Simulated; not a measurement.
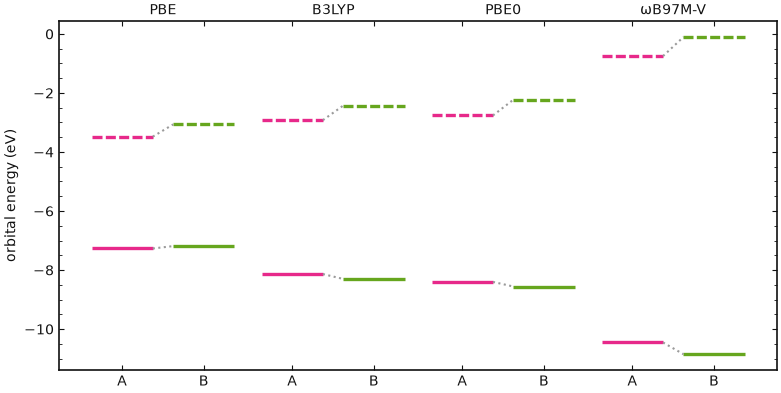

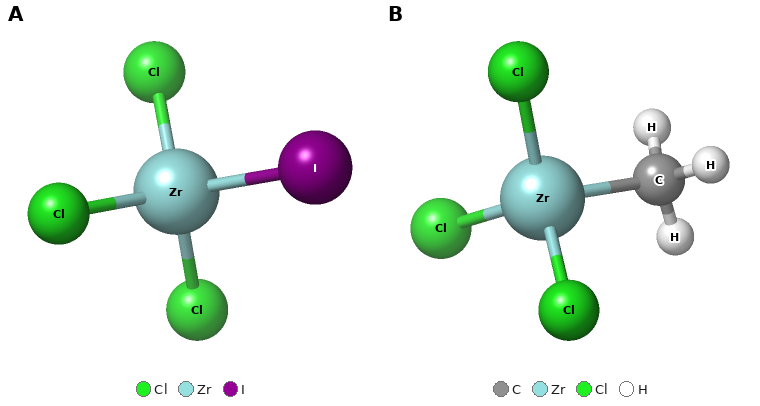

One change: A, ZrICl₃ (SMILES [Cl][Zr]([Cl])([Cl])[I]), becomes B, CH₃Cl₃Zr (SMILES [CH3][Zr]([Cl])([Cl])[Cl]). I on Zr is replaced by CH₃. HOMO (solid) and LUMO (dashed) computed in def2-TZVPP at PBE0-D4/def2-TZVP geometries, both minima by their frequencies, gas phase.

**What does the change do to HOMO and LUMO?**

PBE: the HOMO rises by 0.08 eV, the LUMO rises by 0.42 eV, and the separation goes from 3.79 to 4.12 eV. B3LYP: the HOMO falls by 0.17 eV, the LUMO rises by 0.50 eV, and the separation goes from 5.21 to 5.88 eV. PBE0: the HOMO falls by 0.16 eV, the LUMO rises by 0.54 eV, and the separation goes from 5.64 to 6.33 eV. ωB97M-V: the HOMO falls by 0.40 eV, the LUMO rises by 0.65 eV, and the separation goes from 9.71 to 10.75 eV.

**Do the functionals agree on the effect?**

Not on every direction; the HOMO shift lies between −0.40 and 0.08 eV and the LUMO shift between 0.42 and 0.65 eV, while the separations themselves differ by up to 6.6 eV between functionals.

Note: core potentials past krypton; spin-orbit coupling is left out, and with I it can shift these values.
